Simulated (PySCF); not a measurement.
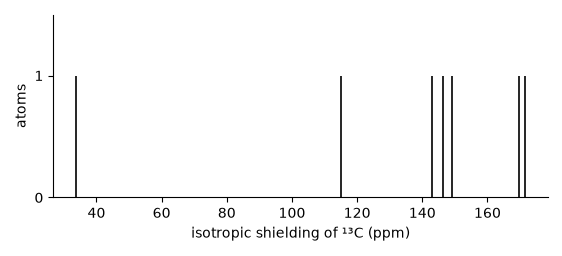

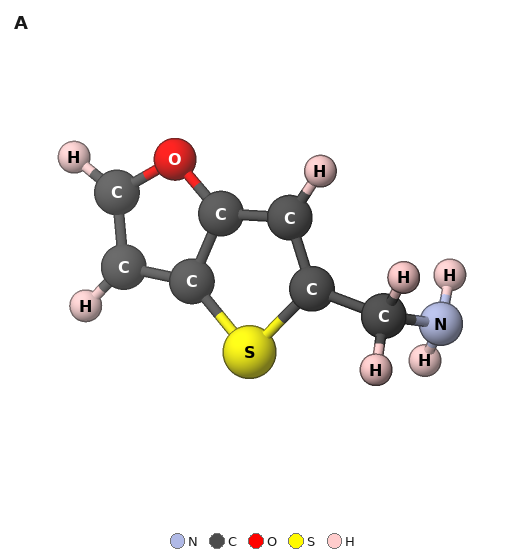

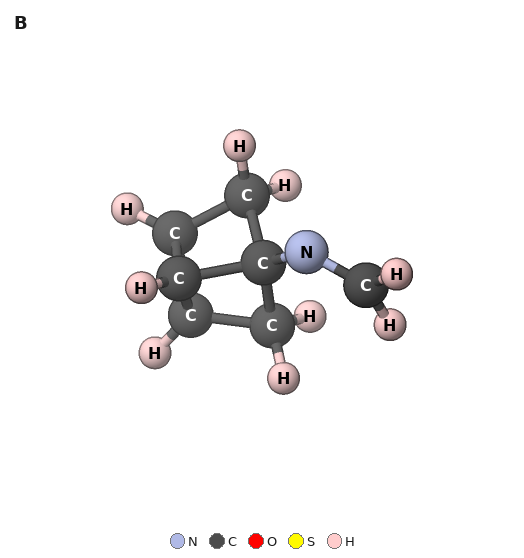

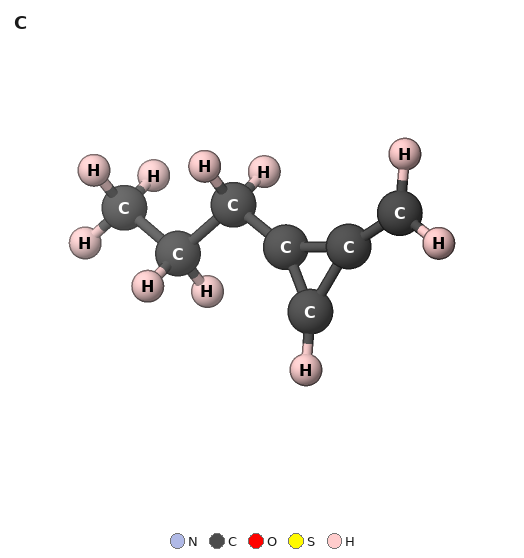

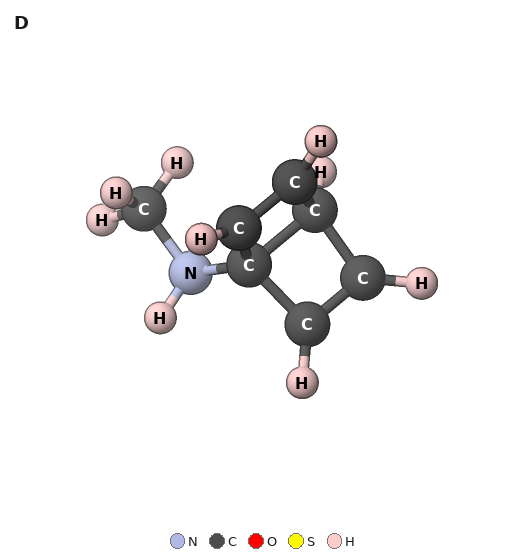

The sticks are computed shieldings of one of the molecules, for one fixed geometry (GFN2-xTB) with near-equal lines merged to their mean. Low shielding means a high chemical shift. Method: GIAO PBE0/pcSseg-1 NMR shielding, non-relativistic, gas phase (PySCF 2.14.0).

Which molecule gives this pattern?

Answer. B, `C=N[C@]12C[C@@H]3[C@H](C1)[C@@H]32`. Its 7 C atoms give lines at 33.6, 115.1, 143.0, 146.5, 149.2, 169.8, 171.6 ppm.

Run times: 4 timed runs behind this (PBE0/pcSseg-1 NMR shielding; inputs of 17 atoms) took 15 to 36 s of wall time each, on one thread (processor not recorded).
